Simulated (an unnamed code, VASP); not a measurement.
# BiP: VASP beside the unnamed code

Wanted: the spread between two codes on one cell, functional and k mesh. The cell is invented: As first built, before any earlier steps moved the atoms (in the runner's words): it takes the AlP structure with some of its atoms replaced by other elements, volume scaled by an estimate. It may not be a known or stable phase. The cell is taken from a series of VASP runs on this material, whose earlier steps may have relaxed, scaled or displaced it; both programs get it as it stands. Valence electrons are named where the data sets of a main pair hold unlike numbers.

Program: the unnamed code. Level of theory: plane waves, with VASP 6.6.1 beside it; band structure at PBE with D3(BJ). Results are calculated unless marked as measured.

### 1. The starting structure

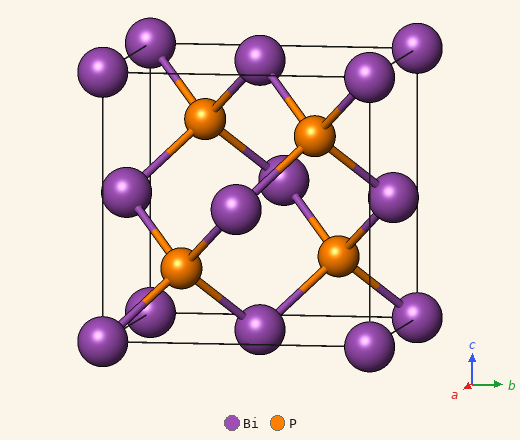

The starting structure, seen slightly off an axis (bismuth purple, phosphorus orange). This picture shows the conventional cell, with its axes. Bonds to atoms that aren't drawn are left out. Some periodic images of atoms are drawn too.

### 2. The unnamed code: band structure, PBE with D3(BJ)

The unnamed code runs on its default PAW (the set named soft_2) files.

With cell and atoms fixed, the geometry can't cause a difference; cores, projectors, grids and the points listed under the comparison can.

input.yaml

```yaml
crystal:
  lattice:
    - [0.0, 3.2131835306, 3.2131835306]
    - [3.2131835306, 0.0, 3.2131835306]
    - [3.2131835306, 3.2131835306, 0.0]
  atoms:
    - { symbol: Bi, position: [0.0, 0.0, 0.0] }
    - { symbol: P, position: [0.25, 0.25, 0.25] }
hamiltonian:
  xc: pbe
  pseudopotentials: { kind: paw }
  dispersion: d3bj
kpoints:
  mp_grid: { grid: [6, 6, 6] }
  band_path:
    path:
      - [0.0, 0.0, 0.0]
      - [0.16667, 0.0, 0.16667]
      - [0.33333, 0.0, 0.33333]
      - [0.5, 0.0, 0.5]
      - [0.5, 0.08333, 0.58333]
      - [0.5, 0.18333, 0.68333]
      - [0.5, 0.25, 0.75]
      - [0.45, 0.3, 0.75]
      - [0.40833, 0.34167, 0.75]
      - [0.35, 0.35, 0.7]
      - [0.225, 0.225, 0.45]
      - [0.075, 0.075, 0.15]
      - [0.03333, 0.03333, 0.03333]
      - [0.23333, 0.23333, 0.23333]
      - [0.4, 0.4, 0.4]
      - [0.51667, 0.46667, 0.51667]
      - [0.55833, 0.38333, 0.55833]
      - [0.60833, 0.28333, 0.60833]
      - [0.60833, 0.25, 0.64167]
      - [0.55833, 0.25, 0.69167]
      - [0.51667, 0.25, 0.73333]
      - [0.5, 0.3, 0.7]
      - [0.5, 0.38333, 0.61667]
      - [0.5, 0.48333, 0.51667]
      - [0.475, 0.475, 0.55]
      - [0.425, 0.425, 0.65]
      - [0.38333, 0.38333, 0.73333]
      - [0.59167, 0.18333, 0.59167]
      - [0.55, 0.1, 0.55]
      - [0.5, 0.0, 0.5]
    npoints: 1
scf:
  occupations: { method: fermi_dirac, width: 0.05 }
  n_extra_bands: 7
output:
  forces: true
  stress: true
  eigenvalues: true
```

Started as:

```
dft run input.yaml --threads 2 --pin off --max-ram 4608MiB --backend cpu --events-out ev --progress --plain --runs-dir out
```

Numbers of over 12 decimals in the logs are rounded to 6 here.

Output:

```text
scf.n_extra_bands = 7 over 10 filled bands (N_el = 20.0): the run solves 17 bands
Engine: dft, aarch64-unknown-linux-gnu
Pseudopotentials: kind: paw
Pseudopotential: Bi, paw, valence charge 15, recommended cutoff 420 eV (normal), Bi.paw
Pseudopotential: P, paw, valence charge 5, recommended cutoff 420 eV (normal), P.paw
Functional definition: PBE
  parameter kappa = 0.804
  parameter beta = 0.066725
  exchange = pbe_x(kappa = kappa, mu = beta*pi^2/3)
  correlation = pbe_c(beta = beta)
Crystal: 2 atoms, lattice volume = 66.349 Å³
Basis set: ecut = 420 eV, 1291 PW (Γ), exchange–correlation on 64×64×64 points (8 copies of the dense FFT grid, shifted against one another)
Bands: 17, of which v1, the nominal top of the filled ones, is band 10 counted from 1 (9 counted from 0)
Symmetry: 24 space group operations
Space group: F-43m (ITA 216), of the structure as read, at distance tolerance 4.0e-5 Å
k-points: 16 of 216 (time reversal used)
Non-local potential: Bi, projectors of the file, l = 0: 2, l = 1: 2, l = 2: 2, l = 3: 2
Non-local potential: P, projectors of the file, l = 0: 2, l = 1: 2, l = 2: 2
PAW form: soft (Blöchl's): semilocal exchange-correlation on the pseudo side does not see the compensation charge
PAW one-centre angular grid: Bi, 590 points (default); XC on 64 Gauss nodes
PAW one-centre angular grid: P, 110 points (default); XC on 64 Gauss nodes
Initial density: superposition of atomic densities (neutral atoms: chi_scale 0, normalization atom), corrected by the library's trained network
Initial wavefunctions: pseudopotential atomic-orbital guess
Functional: x = pbe(κ = 0.804, μ = 0.219515), c = pbe(β = 0.066725)
SCF iter   1: F=—  HF=-13152.191617 eV  |F-HF|=—  |Δ(HF+E_count)|=         —  Δρ=2.56e-3  dr2=9.63e-3  ethr=1.77e-3  ⟨swp⟩=7.4  Hψ=1669  notcnv=0
preconditioner: auto → none  [insulator: Δε(μ)=0.263 eV  Ē_g=10.979 eV  σ=0.050 eV  W_gap=0.71  n_scr=14 (ndim 8)  ℏωp=14.4 eV  f_vac=0.020  D(μ)=0.54/eV (n_scr^D=0)  ε∞_Penn≈2.7]
SCF iter   2: F=—  HF=-13152.190454 eV  |F-HF|=—  |Δ(HF+E_count)|=   1.16e-3  Δρ=1.51e-3  dr2=3.51e-3  ethr=4.82e-5  ⟨swp⟩=2.2  Hψ=552  notcnv=0  defer=23
SCF iter   3: F=—  HF=-13152.189692 eV  |F-HF|=—  |Δ(HF+E_count)|=   7.62e-4  Δρ=4.41e-4  dr2=1.42e-4  ethr=1.75e-5  ⟨swp⟩=2.1  Hψ=299  notcnv=0  defer=23
SCF iter   4: F=—  HF=-13152.189820 eV  |F-HF|=—  |Δ(HF+E_count)|=   1.29e-4  Δρ=9.40e-5  dr2=4.67e-6  ethr=7.12e-7  ⟨swp⟩=2.0  Hψ=330  notcnv=0  defer=23
SCF iter   5: F=—  HF=-13152.189830 eV  |F-HF|=—  |Δ(HF+E_count)|=   9.96e-6  Δρ=3.77e-5  dr2=6.97e-7  ethr=2.34e-8  ⟨swp⟩=2.8  Hψ=467  notcnv=0  defer=23
SCF iter   6: F=-13152.189832 eV  HF=-13152.189832 eV  |F-HF|=3.96e-8  |Δ(HF+E_count)|=   1.87e-6  Δρ=8.87e-6  dr2=6.14e-8  ethr=5.00e-10  ⟨swp⟩=8.4  Hψ=1708  notcnv=0
SCF 1 converged in 6 iterations: F = -13152.189832 eV  dr2 = 6.14e-8
  greatest PAW one-centre occupation: 0.988 electrons in one spin orbital (limit 2), on the Bi atom at site 0 (counted from 0), in its partial waves of l = 2
NSCF: frozen V_eff on 30 k-points
SCF converged after 6 iterations
Free energy (F): -13152.189832 eV
Harris-Foulkes:  -13152.189832 eV  (|F-HF|=3.96e-8)
Internal energy: -13152.185251 eV  (E = F + TS)
E sigma→0 (E₀):  -13152.187542 eV
Entropy (-TS):   -0.004581 eV (-2.290 meV/atom)
Fermi energy:    6.709716 eV
--- Per-component energies (eV) ---
  E_band       = -154.224222
  E_kinetic    = 370.009010
  E_local      = -1884.667802  (includes V_loc(G=0)·N_el)
  E_nonlocal   = 594.788082
  E_hartree    = 631.139908
  E_xc         = -211.993662
  E_vxc        = -203.739026  (∫ρ·V_xc dr)
  E_paw        = -11231.876526  (= ΣΔE_a)
  E_vpaw       = -292.893780  (= ΣTr[D̂ρ^β])
  E_aug_tail   = -0.000428  (compensation charges beyond the density's cutoff)
  E_ewald      = -1418.938257
  E_disp       = -0.645576  (pairwise vdW)
  E_smearing   = -0.004581  (= −TS)
  E_closure    = 0.000000  (closes the sum)
  Σ components = -13152.189832   (vs F -13152.189832, Δ=0.00e0)
--- Forces (eV/Å), atoms counted from 1 ---
  atom   1  Bi    -0.00000000     0.00000000    -0.00000000
  atom   2  P      0.00000000    -0.00000000     0.00000000
  max |Σ_I F_I| component: 2.96e-16 eV/Å
--- Stress (GPa, compression-positive) ---
        0.076952       0.000000      -0.000000
       -0.000000       0.076952       0.000000
        0.000000       0.000000       0.076952
  P = ⅓ Tr σ = 0.0770 GPa (0.770 kbar)
--- Band table (eV; the first three rows and the last of 16) ---
  k-point 0: bands = [... 6 lower, 0.6140, 4.8558, 4.8558, 4.8558, 7.5307, 7.5307, 7.5307, 10.9078, ... 3 higher]
  k-point 1: bands = [... 6 lower, -0.1567, 4.5676, 4.5676, 4.7347, 7.9426, 7.9426, 7.9851, 11.9855, ... 3 higher]
  k-point 2: bands = [... 6 lower, -1.5747, 4.1479, 4.1479, 4.3185, 8.4869, 8.4869, 9.5712, 12.6243, ... 3 higher]
  k-point 15: bands = [... 6 lower, -3.3433, 2.6576, 2.7217, 6.7610, 7.4043, 9.9710, 10.6033, 12.7082, ... 3 higher]
```

Wall time 2.4 s (2 threads of Arm Neoverse V1, shared host); peak memory 0.31 GiB.

The column dr2 measures how far the density is from self-consistency, as an energy; F and HF (Harris–Foulkes) agree once it is small.

### 3. VASP: band structure, PBE with D3(BJ)

The same cell, functional, mesh and smearing now go to VASP, with its own data sets.

Lines of VASP's logs that name or quote its potential files are left out.

INCAR

```
SYSTEM = BiP
PREC = Accurate
ENCUT = 400
EDIFF = 1E-06
NELM = 100
ISMEAR = -1
SIGMA = 0.05
LREAL = .FALSE.
ALGO = Normal
GGA = PE
IVDW = 12
NBANDS = 22
LORBIT = 11
LWAVE = .FALSE.
LCHARG = .FALSE.
```

POSCAR

```
BiP
1.0
    0.0000000000      3.2131835306      3.2131835306
    3.2131835306      0.0000000000      3.2131835306
    3.2131835306      3.2131835306      0.0000000000
Bi P
1 1
Direct
    0.0000000000      0.0000000000      0.0000000000
    0.2500000000      0.2500000000      0.2500000000
```

KPOINTS

```
Automatic mesh
0
Gamma
6 6 6
0 0 0
```

KPOINTS_OPT

```
Line mode
16
Line-mode
Reciprocal
  0.00000000   0.00000000   0.00000000 GAMMA
  0.50000000   0.00000000   0.50000000 X

  0.50000000   0.00000000   0.50000000 X
  0.50000000   0.25000000   0.75000000 W

  0.50000000   0.25000000   0.75000000 W
  0.37500000   0.37500000   0.75000000 K

  0.37500000   0.37500000   0.75000000 K
  0.00000000   0.00000000   0.00000000 GAMMA

  0.00000000   0.00000000   0.00000000 GAMMA
  0.50000000   0.50000000   0.50000000 L

  0.50000000   0.50000000   0.50000000 L
  0.62500000   0.25000000   0.62500000 U

  0.62500000   0.25000000   0.62500000 U
  0.50000000   0.25000000   0.75000000 W

  0.50000000   0.25000000   0.75000000 W
  0.50000000   0.50000000   0.50000000 L

  0.50000000   0.50000000   0.50000000 L
  0.37500000   0.37500000   0.75000000 K

  0.62500000   0.25000000   0.62500000 U
  0.50000000   0.00000000   0.50000000 X
```

The projector-augmented-wave data sets are Bi_d and P (PBE family, release 64).

Started as:

```
mpirun -np 1 vasp_std
```

Output:

```text
[banner, memory and clock lines left out]
running    1 mpi-ranks, on    1 nodes
 distrk:  each k-point on    1 cores,    1 groups
 distr:  one band on    1 cores,    1 groups

 POSCAR found type information on POSCAR BiP
 POSCAR found :  2 types and       2 ions
 LDA part: xc-table for (Slater+PW92), standard interpolation
 POSCAR, INCAR and KPOINTS ok, starting setup
 FFT: planning ... GRIDC
 FFT: planning ... GRID_SOFT
 FFT: planning ... GRID
 WAVECAR not read
 entering main loop
       N       E                     dE             d eps       ncg     rms          rms(c)
DAV:   1     0.150791935160E+03    0.15079E+03   -0.80989E+03   704   0.753E+02
DAV:   2     0.364985411755E+01   -0.14714E+03   -0.14114E+03   772   0.245E+02
DAV:   3    -0.863271807234E+01   -0.12283E+02   -0.12184E+02   850   0.748E+01
DAV:   4    -0.896636535927E+01   -0.33365E+00   -0.33351E+00   836   0.136E+01
DAV:   5    -0.898018585992E+01   -0.13821E-01   -0.13820E-01   992   0.252E+00    0.365E+00
DAV:   6    -0.856637237934E+01    0.41381E+00   -0.14356E+00  1122   0.448E+00    0.223E+00
DAV:   7    -0.856890199033E+01   -0.25296E-02   -0.96753E-02   836   0.136E+00    0.132E+00
DAV:   8    -0.856716026135E+01    0.17417E-02   -0.13105E-02   850   0.761E-01    0.135E-01
DAV:   9    -0.856681278257E+01    0.34748E-03   -0.28730E-03   998   0.310E-01    0.928E-02
DAV:  10    -0.856697381335E+01   -0.16103E-03   -0.35349E-04   812   0.113E-01    0.318E-02
DAV:  11    -0.856699170731E+01   -0.17894E-04   -0.88061E-05   876   0.615E-02    0.145E-02
DAV:  12    -0.856699558361E+01   -0.38763E-05   -0.11087E-05   824   0.150E-02    0.386E-03
DAV:  13    -0.856699617374E+01   -0.59013E-06   -0.88949E-07   782   0.391E-03
   1 F= -.92123908E+01 E0= -.92101016E+01  d E =-.457850E-02
 Start KPOINTS_OPT (optional k-point list driver)
k-point batch [1-16\160]
       N       E                     dE             ncg
DAV:   1    -0.475542980034E+03   -0.54031E+04      704
DAV:   2    -0.289002280679E+04   -0.24145E+04      756
DAV:   3    -0.308974901731E+04   -0.19973E+03      858
DAV:   4    -0.309523825777E+04   -0.54892E+01      888
DAV:   5    -0.309546171535E+04   -0.22346E+00     1002
DAV:   6    -0.309546795958E+04   -0.62442E-02      930
DAV:   7    -0.309546808167E+04   -0.12208E-03     1038
DAV:   8    -0.309546808302E+04   -0.13543E-05      726
DAV:   9    -0.309546808315E+04   -0.12585E-06      592
[...]
k-point batch [145-160\160]
       N       E                     dE             ncg
DAV:   1    -0.674935729414E+03   -0.97040E+04      712
DAV:   2    -0.296897054479E+04   -0.22940E+04      738
DAV:   3    -0.316231118875E+04   -0.19334E+03      938
DAV:   4    -0.316718531076E+04   -0.48741E+01      884
DAV:   5    -0.316738817301E+04   -0.20286E+00     1004
DAV:   6    -0.316739296763E+04   -0.47946E-02      986
DAV:   7    -0.316739303686E+04   -0.69230E-04     1008
DAV:   8    -0.316739303772E+04   -0.85987E-06      770
```

OUTCAR, selected parts (step 3):

```text
ion  position               nearest neighbor table
   1  0.000  0.000  0.000-   2 2.78   2 2.78   2 2.78   2 2.78
   2  0.250  0.250  0.250-   1 2.78   1 2.78   1 2.78   1 2.78

  LATTYP: Found a face centered cubic cell.
 ALAT       =     6.4263670612

 Subroutine GETGRP returns: Found 24 space group operations
 (whereof 24 operations were pure point group operations)

The static configuration has the point symmetry T_d .

 Found     16 irreducible k-points:

   k-points           NKPTS =     16   k-points in BZ     NKDIM =     16   number of bands    NBANDS=     22

   dimension x,y,z NGX =    30 NGY =   30 NGZ =   30
   dimension x,y,z NGXF=    60 NGYF=   60 NGZF=   60

   ENCUT  =  400.0 eV  29.40 Ry    5.42 a.u.   7.41  7.41  7.41*2*pi/ulx,y,z

   NELECT =      20.0000    total number of electrons

 k-points in reciprocal lattice and weights: Automatic mesh
   0.00000000  0.00000000  0.00000000       0.005
   0.16666667  0.00000000  0.00000000       0.037
   0.33333333  0.00000000  0.00000000       0.037
   0.50000000  0.00000000  0.00000000       0.019
   0.16666667  0.16666667  0.00000000       0.028
   0.33333333  0.16666667  0.00000000       0.111
   0.50000000  0.16666667  0.00000000       0.111
  -0.33333333  0.16666667  0.00000000       0.111
  -0.16666667  0.16666667  0.00000000       0.056
[...]
-0.33333333  0.33333333  0.16666667       0.111
  -0.33333333  0.50000000  0.16666667       0.056

 average (electrostatic) potential at core
       1-106.6901       2 -84.0214

 E-fermi :   4.6078

 k-point     1 :       0.0000    0.0000    0.0000
  band No.  band energies     occupation
    ...
      6      -8.5864      2.00000
      7      -1.4956      2.00000
      8       2.7586      2.00000
      9       2.7586      2.00000
     10       2.7586      2.00000
     11       5.4314      0.00000
     12       5.4314      0.00000
     13       5.4314      0.00000
     14       8.8043      0.00000
     15      11.8823      0.00000
    ...

 k-point     2 :       0.1667    0.0000    0.0000
  band No.  band energies     occupation
    ...
      6      -8.3665      2.00000
      7      -2.2642      2.00000
      8       2.4702      2.00000
      9       2.4702      2.00000
     10       2.6350      2.00000
     11       5.8436      0.00000
     12       5.8436      0.00000
     13       5.8860      0.00000
     14       9.8834      0.00000
     15      11.2058      0.00000
    ...

 k-point     3 :       0.3333    0.0000    0.0000
  band No.  band energies     occupation
    ...
      6      -7.7924      2.00000
      7      -3.6794      2.00000
      8       2.0504      2.00000
      9       2.0504      2.00000
     10       2.2169      2.00000
     11       6.3883      0.00000
     12       6.3883      0.00000
     13       7.4720      0.00000
     14      10.5255      0.00000
     15      11.3776      0.00000
    ...

 Edisp (eV)   -0.64539

  Total       0.00725     0.00725     0.00725     0.00000     0.00000     0.00000
  in kB       0.17498     0.17498     0.17498     0.00000     0.00000     0.00000
  external pressure =        0.17 kB  Pullay stress =        0.00 kB

  energy-cutoff  :      400.00
  volume of cell :       66.35
      direct lattice vectors                 reciprocal lattice vectors
     0.000000000  3.213183531  3.213183531    -0.155608914  0.155608914  0.155608914
     3.213183531  0.000000000  3.213183531     0.155608914 -0.155608914  0.155608914
     3.213183531  3.213183531  0.000000000     0.155608914  0.155608914 -0.155608914

 POSITION                                       TOTAL-FORCE (eV/Angst)
 -----------------------------------------------------------------------------------
      0.00000      0.00000      0.00000         0.000000      0.000000      0.000000
      1.60659      1.60659      1.60659        -0.000000     -0.000000     -0.000000
 -----------------------------------------------------------------------------------
    total drift:                                0.000000      0.000000      0.000000

  FREE ENERGIE OF THE ION-ELECTRON SYSTEM (eV)
  ---------------------------------------------------
  free  energy   TOTEN  =        -9.2123908113 eV

  energy  without entropy=       -9.2078123105  energy(sigma->0) =       -9.21010156

 total charge
# of ion       s       p       d       tot
------------------------------------------
    1        1.592   1.203   9.934  12.729
    2        1.109   1.346   0.000   2.455
--------------------------------------------------
tot          2.701   2.549   9.934  15.184

[... 3 further parts left out ...]
```

The k-mesh is coarse for a metal.

The run ends at a pressure of 0.02 GPa.

### 4. Differences

Known differences besides the potentials themselves: the cutoff is 420 eV in the unnamed code and 400 eV in VASP; VASP leaves aspherical gradient terms in its spheres out (LASPH is not set), the unnamed code keeps them. Total energies have different zeros and are not compared.

Compared:

```tsv
quantity	unnamed code	VASP	difference
pressure (GPa)	0.08	0.02	+0.06
```

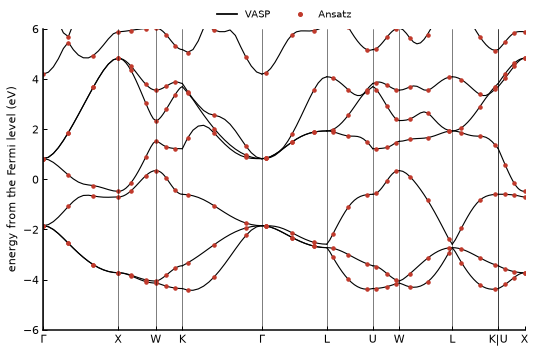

Bands from VASP (lines) and levels from the unnamed code (dots). Dots without a line are higher empty bands that the VASP plot leaves out.

Levels from 3 eV below to 2 eV above the Fermi level differ by 3 meV r.m.s. and 5 meV at most; each VASP level is matched to the nearest of the unnamed code, which flatters the figure a little. The unnamed code's pressure holds a Pulay correction of 0.02 GPa; VASP's holds none.

### 5. Results

```json
{
 "r.m.s. difference of levels near the Fermi level (band structure, PBE with D3(BJ))": "2.9 meV"
}
```

In words: The r.m.s. difference of levels near the Fermi level is 2.9 meV (band structure, PBE with D3(BJ)), within the 80 meV picked in this series as the mark of a large difference. 1 further run of this series is not shown here. Such differences can come from data sets, numerical settings and the points named under the comparisons, not from the functional's error against experiment.

[Lines on the potential files, build, host, timing and source positions are cut from VASP's logs without a mark.]

[Logs are printed without paths, hosts, clocks, repeated set-up lines and the standing remarks that a program may print on its own settings, such as how far it seeks lower states.]

[Hosts, paths, dates, database ids (printed as entryN), source tags and the programs' standing remarks are cut or masked in the printed files.]
